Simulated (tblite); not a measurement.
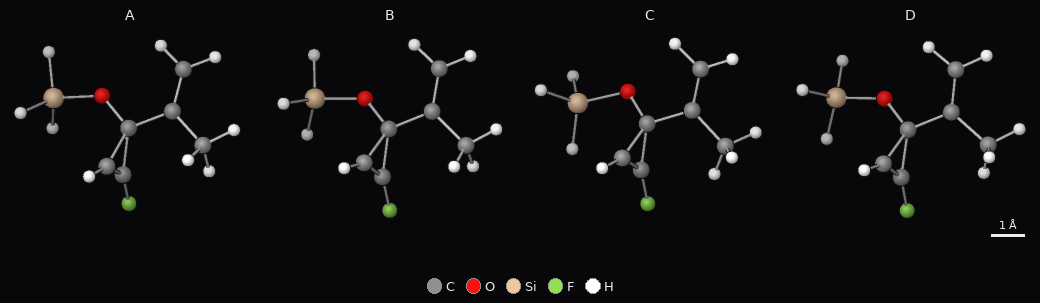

4 geometries from one relaxation of C₆H₉FOSi, in shuffled order. A ball-and-stick model, seen at a tilt.

The calculation used GFN2-xTB geometry optimisation, gas phase (tblite 0.8.0). 

Question: Put them in the order of the run, from the start to the converged end.

Answer: C, D, B, A. They are steps 0, 42, 76, 153, at +0.622 eV, +0.070 eV, +0.018 eV relative to the last. The energy falls by 0.622 eV in 153 geometry steps. An H atom moves most after the best rigid fit: 1.22 Å. By element the largest moves are H 1.22 Å, C 0.66 Å, O 0.27 Å, Si 0.23 Å, F 0.16 Å. Some distances before and after: O–Si 1.685 → 1.621 Å, C–C 1.475 → 1.530 Å, C–C 1.341 → 1.299 Å, C–F 1.361 → 1.321 Å. Bond angles that change, for instance: C–O–Si 116.7° → 131.6°, H–Si–H 105.3° → 113.4°, O–Si–H 106.8° → 98.9°. Among other motions, torsion angles change about C–C by about 45°, C–C by about 30°, O–Si by about 25°.

The GFN2-xTB geometry optimisation behind this (18 atoms in its input) took 2 s on one thread of Arm Neoverse N1, with a peak memory of 0.18 GiB. The host was shared with other jobs, which can slow a run.
